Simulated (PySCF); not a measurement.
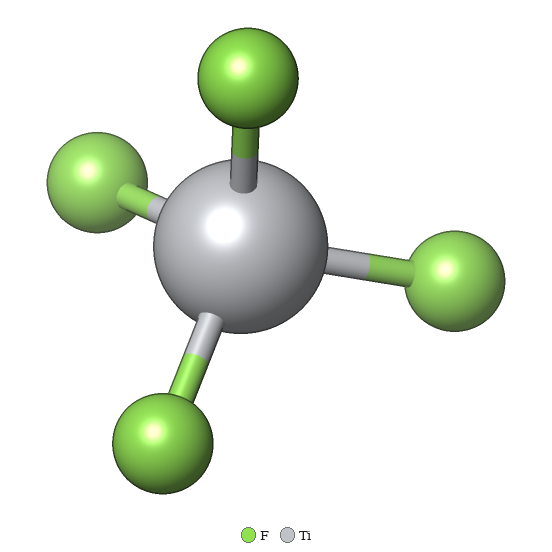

The species is neutral and a spin singlet. The geometry was computed by an optimisation with GFN2-xTB. No frequency run is at hand to confirm it as a minimum. Properties computed with CAM-B3LYP/def2-SVPD, gas phase (PySCF 2.14.0). Excitations: vertical, linear response.

Give the HOMO energy (Kohn–Sham orbital) at this level.

−14.30 eV.

Give the lowest vertical singlet excitation at this level.

8.03 eV.

What is the LUMO energy (Kohn–Sham orbital)?

−1.57 eV.

Give the mean static polarisability at this level.

31.0 bohr³.

The geometry is semi-empirical. Around Ti such bond lengths and angles can be off by a tenth of an ångström or more and by several degrees, and values that hang on the shape move with them.

Run time: the TDDFT CAM-B3LYP/def2-SVPD run behind this (5 atoms in its input) took 14 s of wall time on one thread (processor not recorded).
